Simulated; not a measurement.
A series of calculations on C2H4N

## 1. Relaxation

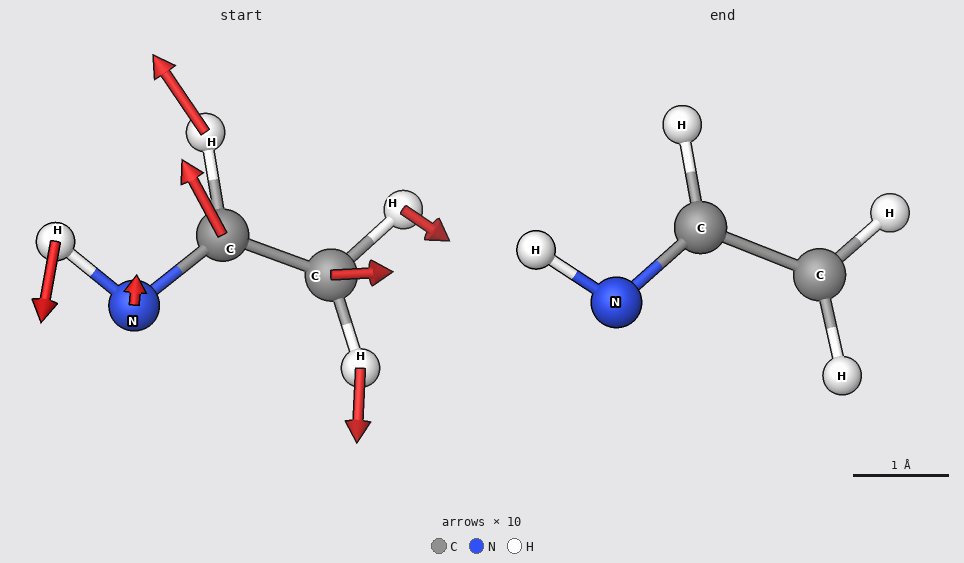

The structure of C2H4N (multiplicity 2) before (left) and after (right) a relaxation, at one scale. The red arrows give the displacements, 10 times their true length.

Style: ball-and-stick. Shown at a tilt.

The run was meant to prepare an end point of a later path (torsion) calculation, from a guessed geometry; whether the relaxed structure still is that end point isn't judged here.

Computed with UKS PBE/def2-SVP. Settings: collinear spin; force threshold 0.015 eV/Å; at most 40 steps.

Describe what moved and what it gained.

Answer. The energy falls by 0.593 eV in 5 accepted moves (6 points after the start). Largest force component: 5.9 eV/Å at the start, 0.0062 eV/Å at the end. The line search rejected the trial step at point 4 of the run, counted from 0. An H atom moves most after the best rigid fit: 0.10 Å. Largest moves by element: H 0.10 Å, C 0.09 Å, N 0.03 Å. Among the contacts that change: C–C 1.279 → 1.410 Å, C–H 1.035 → 1.101 Å, H–N 1.087 → 1.036 Å, C–H 1.134 → 1.100 Å. Bond angles that change, for instance: C–C–N 125.4° → 121.0°, H–C–H 115.6° → 119.5°, C–C–H 122.4° → 119.2°. The run took 14 s on 1 thread of Arm Neoverse V2 (shared host), peak memory 0.12 GiB.

## 2. Relaxation

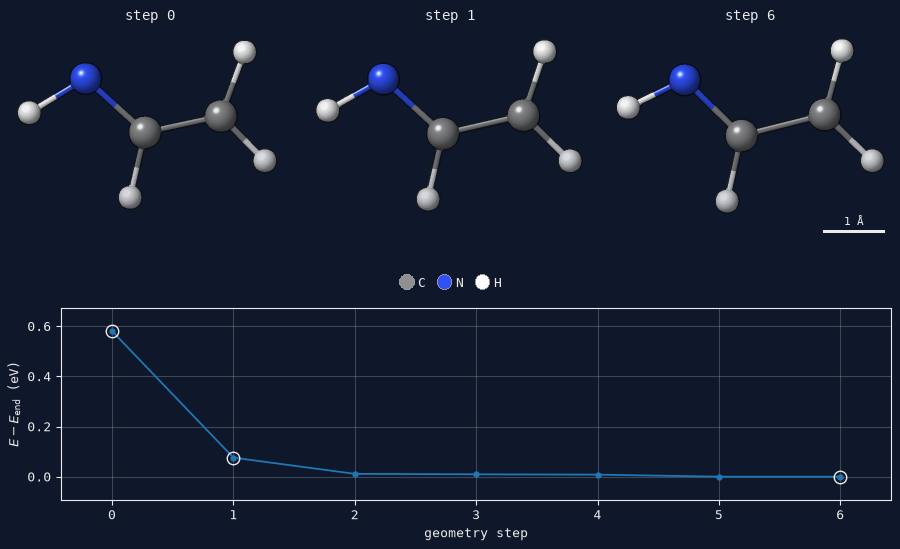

Frames of a relaxation of C$_{2}$H$_{4}$N (multiplicity 2), marked on the history of the run. The picture is a ball-and-stick view, seen at a tilt.

The run was meant to prepare an end point of a later path (torsion) calculation, from a guessed geometry; whether the relaxed structure still is that end point isn't judged here.

Method: UKS PBE/def2-SVP. Set-up: collinear spin; force threshold 0.015 eV/Å; at most 40 steps.

Question: Describe the path.

Answer: Over 6 geometry steps the energy falls by 0.581 eV. Largest force component: 5.5 eV/Å at the start, 0.0092 eV/Å at the end. The atom that moves furthest after the best rigid fit is an H atom (0.12 Å). Largest moves by element: H 0.12 Å, C 0.08 Å, N 0.03 Å. Near-neighbour distances that change, for instance: C–C 1.279 → 1.410 Å, C–H 1.035 → 1.100 Å, H–N 1.087 → 1.036 Å, C–H 1.134 → 1.101 Å. Among the angles between lasting bonds that change: C–C–N 125.4° → 121.0°, H–C–H 115.6° → 119.4°, C–N–H 105.9° → 109.0°. Cost: 13 s on 1 thread of Arm Neoverse V2 (shared host), peak memory 0.22 GiB. From step 0 to 1: an H atom moves most (0.09 Å), energy −0.505 eV. From step 1 to 6: an H atom moves most (0.05 Å), energy −0.076 eV.

## 3. Path

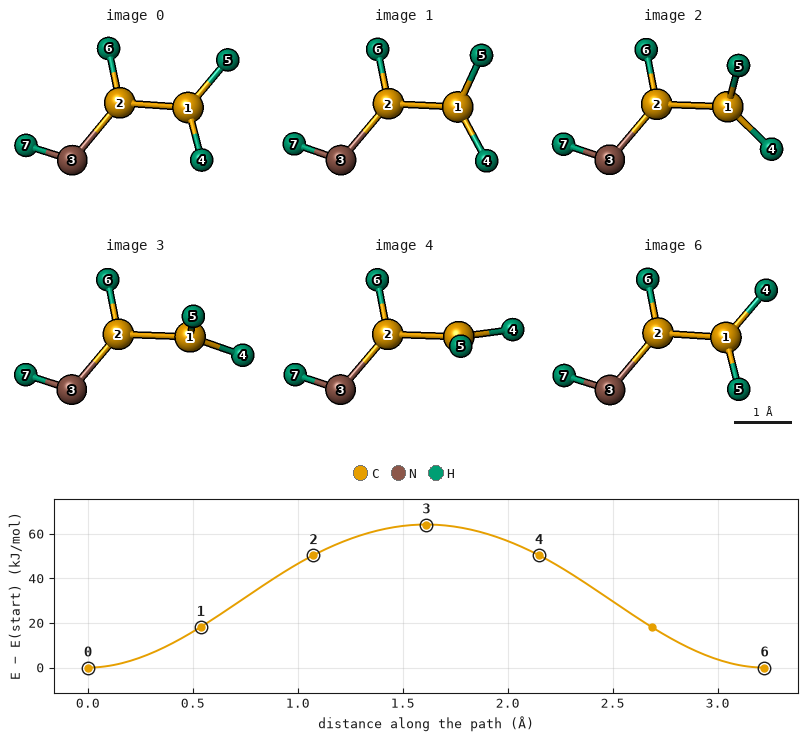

A search for the minimum-energy path of C₂H₄N (multiplicity 2) by the nudged elastic band. Images are numbered from 0 (start) to 6 (end). Style: ball-and-stick. Shown at a tilt.

Computed with UKS PBE/def2-SVP.

Input file:
```yaml
crystal:
  periodic: [false, false, false]
  atoms:
    - { symbol: C, position_ang: [-0.920463, 0.323723, -0.415453] }
    - { symbol: C, position_ang: [0.33977, 0.078242, 0.167992] }
    - { symbol: "N", position_ang: [0.830537, -1.145336, 0.238115] }
    - { symbol: H, position_ang: [-1.499961, -0.522087, -0.817389] }
    - { symbol: H, position_ang: [-1.334569, 1.340785, -0.47688] }
    - { symbol: H, position_ang: [0.887633, 0.967544, 0.560362] }
    - { symbol: H, position_ang: [1.758353, -1.11087, 0.697553] }
magnetization:
  spin_polarized: true
  initial_magnetization: 1
basis:
  gaussian: { orbitals: def2-SVP }
hamiltonian:
  xc: pbe
neb:
  order_check: false
  images: 5
  f_tol: 0.03
  max_iterations: 60
  initial_path: idpp
  final_atoms:
    - { symbol: C, position_ang: [-0.92020208, 0.32380306, -0.41538446] }
    - { symbol: C, position_ang: [0.34001641, 0.07796383, 0.1680507] }
    - { symbol: "N", position_ang: [0.83074679, -1.14555761, 0.23812561] }
    - { symbol: H, position_ang: [-1.33467604, 1.34091787, -0.47684408] }
    - { symbol: H, position_ang: [-1.50023134, -0.52174124, -0.81746594] }
    - { symbol: H, position_ang: [0.88706767, 0.96768654, 0.56013723] }
    - { symbol: H, position_ang: [1.75857858, -1.11107144, 0.69768094] }
```

Run as
```bash
dft run input.yaml --threads 1 --pin off --max-ram 2048MiB --backend cpu --events-out ev --progress --plain --runs-dir out
```

Q: Describe the mechanism and the energy profile.

A: The barrier is about 64.2 kJ/mol in both directions, with image 3 at the top; the ends have the same energy. The motion is a rotation about the C1–C2 bond by about 180°. No bond forms or breaks between the ends. The band is converged. At the top, the vibrational analysis gives one imaginary mode (449i cm⁻¹), as a transition state must have.
